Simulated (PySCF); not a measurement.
**C5H6NSi (SMILES N#C[Si]1CC=CC1) (doublet): density, localisation and related maps**

Input file:

```
{"job": {"kind": "epr", "basis": "pcH-1"}, "charge": 0, "multiplicity": 2}
N      3.769389     0.693489     0.349927
C      2.637583     0.495750     0.444256
Si     0.877407     0.203055     0.908813
C     -0.418881     1.364962     0.122716
C     -1.371678     0.401003    -0.519506
C     -1.137346    -0.899584    -0.456563
C      0.080297    -1.406282     0.257916
H     -0.948270     2.006502     0.828927
H      0.018891     2.026518    -0.628008
H     -2.239585     0.805235    -1.019998
H     -1.800948    -1.626025    -0.903180
H      0.734431    -1.942216    -0.433539
H     -0.205678    -2.121919     1.030512
```

Command:

```sh
OMP_NUM_THREADS=1 python probes_run.py task.json out
```

Geometry: GFN2-xTB.

Method: UKS B3LYP, pcH-1 on C H N Si, non-relativistic, mean-field spin-orbit, GIAO (PySCF 2.14.0, density-fitted response routines).

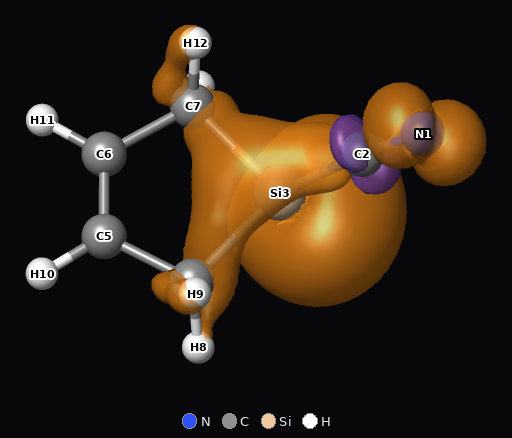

Figure 1. Isosurfaces of the spin density at +0.015 (orange) and −0.015 e/Å³ (purple), seen at a tilt.

Where is the unpaired spin?

Answer. The unpaired spin (1 electron) lies mostly on Si3 (about 0.7) and N1 (about 0.1), in electrons by Hirshfeld's partition.

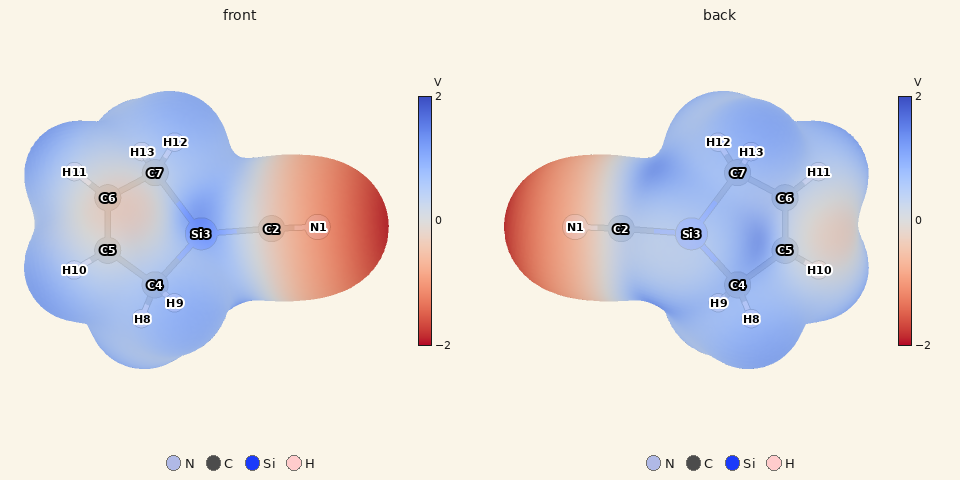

Figure 2. The molecular electrostatic potential painted on the density surface at 0.002 e/bohr³, seen from the front and from behind; red is negative and blue positive.

Which sites attract a positive test charge, and which a negative one?

Answer. A positive charge is drawn to the negative regions and a negative charge to the positive ones. The most negative region (about −1.8 V) lies over N1, the most positive (about +1.2 V) over Si3. N1 is a likely acceptor of a hydrogen bond.

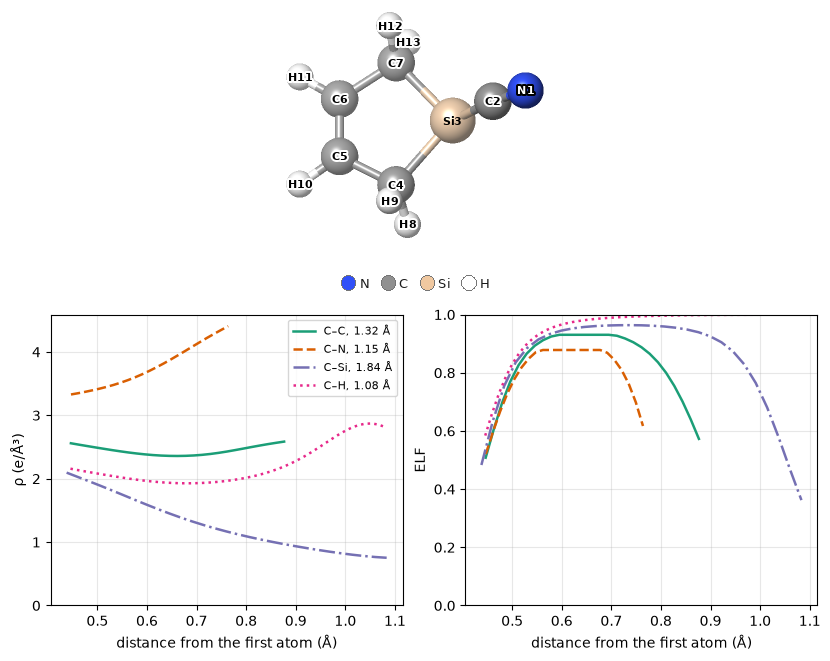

Figure 3. Total electron density and ELF along straight lines between neighbouring atoms. The curves leave out the atomic cores. The structure is drawn too.

What kind of bonding do the profiles show?

Answer. C–C (1.32 Å): ρ at the midpoint is about 2.4 e/Å³; the ELF peaks at about 0.95 between the atoms (a short, multiple covalent bond).
C–N (1.15 Å): ρ is about 3.6 e/Å³ halfway; the ELF peaks at about 0.90 between the atoms; a short, multiple covalent bond.
C–Si (1.84 Å): ρ at the midpoint is about 0.91 e/Å³; the ELF peaks at about 0.95 between the atoms, as expected for localised, covalent bonding.
C–H (1.08 Å): ρ at the midpoint is about 2 e/Å³; the ELF climbs to about 1 towards the hydrogen, as it does in any bond to H: an ordinary covalent bond to hydrogen.

The PySCF run behind this (13 atoms in its input) took 58 s on one thread of Arm Neoverse V1, with a peak memory of 0.88 GiB. The host was shared with other jobs.
